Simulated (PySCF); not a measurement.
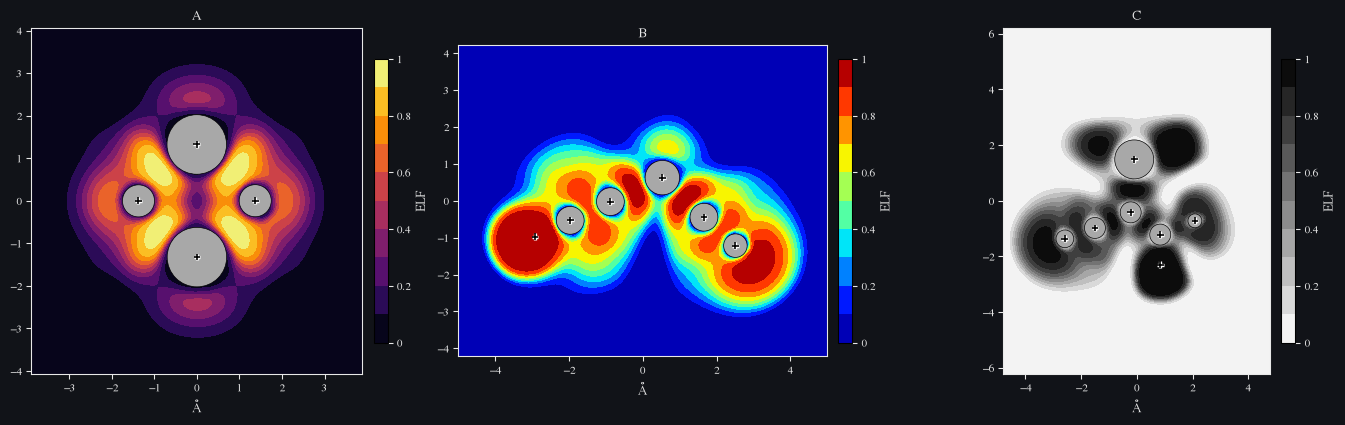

The electron localisation function of 3 systems, each on a plane through atoms (crosses mark nuclei in the plane; grey discs cover the cores).

Method: PBE0/pcSseg-1, SCF density, gas phase, non-relativistic (PySCF).

System 1: C$_{6}$H$_{9}$BN$_{2}$, the plane of atoms C2, B3 and C4. Geometry: GFN2-xTB.

```xyz
18

C     2.3792   -2.0672   -0.6123
C     2.1202   -0.8962   -0.6733
B     1.7879    0.6161   -0.7484
C     2.0643    1.3318    0.6047
N     2.2339    1.8801    1.6000
N     0.1556    0.7355   -0.9701
C    -0.6391    0.1323    0.1110
C    -2.1109    0.2697   -0.1277
C    -2.9634   -0.7367   -0.0911
H     2.6178   -3.0904   -0.5597
H     2.3013    1.1799   -1.6674
H    -0.0708    1.7243   -1.0582
H    -0.0577    0.2762   -1.8533
H    -0.3509   -0.9180    0.1930
H    -0.3588    0.6343    1.0432
H    -2.4589    1.2755   -0.3308
H    -4.0181   -0.5981   -0.2541
H    -2.6401   -1.7429    0.1180
```

System 2: C$_{5}$H$_{10}$FNSi$_{2}$ (SMILES C[C@H]([SiH3])[SiH2]/C(C#N)=C\F), the plane of atoms C6, C5 and C8. Geometry: GFN2-xTB.

```xyz
19

C    -2.2013    1.2131   -0.0882
C    -0.9491    0.3663   -0.3201
Si   -1.3447   -1.4967   -0.1262
Si    0.4649    0.9746    0.7956
C     2.0293   -0.0116    0.3365
C     2.7921    0.4559   -0.7414
N     3.3640    0.8901   -1.6367
C     2.4082   -1.1120    0.9751
F     1.7018   -1.5988    2.0029
H    -1.9991    2.2694   -0.2587
H    -3.0038    0.9112   -0.7592
H    -2.5585    1.1021    0.9334
H    -0.6321    0.5195   -1.3586
H    -2.4524   -1.8302   -1.0257
H    -1.7334   -1.7695    1.2570
H    -0.1677   -2.2859   -0.4963
H     0.7837    2.3866    0.5519
H     0.2068    0.7424    2.2173
H     3.2816   -1.7172    0.7645
```

System 3: C$_{2}$H$_{8}$Si$_{2}$ (cyclo-(H2SiCH2)2), the plane of atoms Si1, C4 and Si5. Geometry: PBE0-D3(BJ)/def2-SVP.

```xyz
12

Si    0.7177   -0.5286    0.9929
H     1.9432    0.0865    1.5909
H     0.4366   -1.8182    1.6980
C     0.7785   -0.6870   -0.9061
Si   -0.6808    0.5367   -0.9855
H    -1.9117   -0.0181   -1.6306
H    -0.3375    1.8358   -1.6435
C    -0.7776    0.6516    0.9152
H     0.5491   -1.6959   -1.2825
H     1.7089   -0.3477   -1.3855
H    -0.6092    1.6557    1.3328
H    -1.7019    0.2466    1.3549
```

> Which map belongs to which system?

Panel A is system 3, C$_{2}$H$_{8}$Si$_{2}$: the plane holds Si and C. C–Si (1.91 Å): the ELF peaks at about 0.95 between the atoms; a covalent bond. Panel B is system 1, C$_{6}$H$_{9}$BN$_{2}$: the plane holds C, B, N and H. C–N (1.15 Å): the ELF peaks at about 0.85 between the atoms (a short, multiple covalent bond). Panel C is system 2, C$_{5}$H$_{10}$FNSi$_{2}$: the plane holds Si, C, N, F and H. C–N (1.15 Å): the ELF peaks at about 0.85 between the atoms; a short, multiple covalent bond.

Cost: 3 timed runs behind this (PBE0/pcSseg-1 NMR shielding; inputs of 12 to 19 atoms) took 6.2 to 33 s of wall time each, on one thread of AMD EPYC 9R45 or Intel Xeon 6975P-C. The hosts were shared, so the times are rough.
